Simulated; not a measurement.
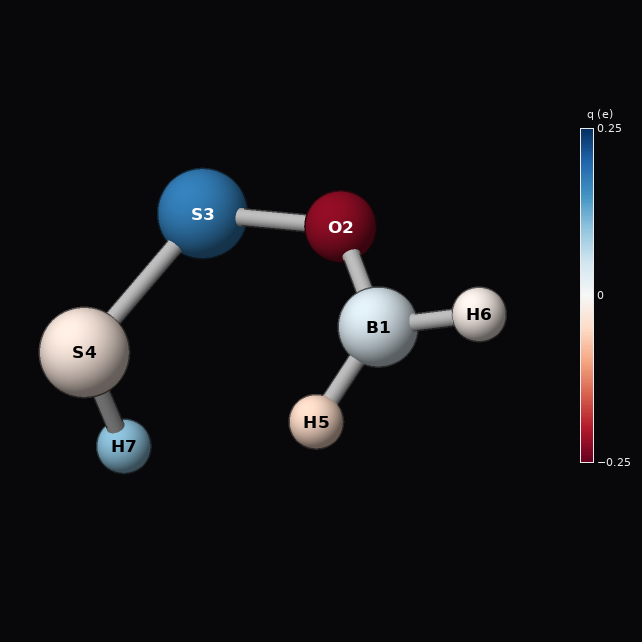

Atoms are coloured by their Mulliken charges. The computed structure is the end point of a PBE-D4/def2-SVP optimisation. No frequency run is at hand to confirm it as a minimum. Level of theory: RKS PBE-D4/def2-SVP.

Which atom carries the highest charge (most positive or least negative)?

S3 (0.17 e).

And the lowest?

O2 (−0.22 e).

Give the Mulliken charges atom by atom.

```tsv
atom	value (e)
B1	0.03
O2	−0.22
S3	0.17
S4	−0.03
H5	−0.05
H6	−0.01
H7	0.10
```

Mulliken values depend strongly on the basis set and can even reverse the polarity of a bond.

The run behind this (7 atoms in its input) took 35 s of wall time on 2 threads of Arm Neoverse V1. The host was shared with other jobs. The program was a development build.
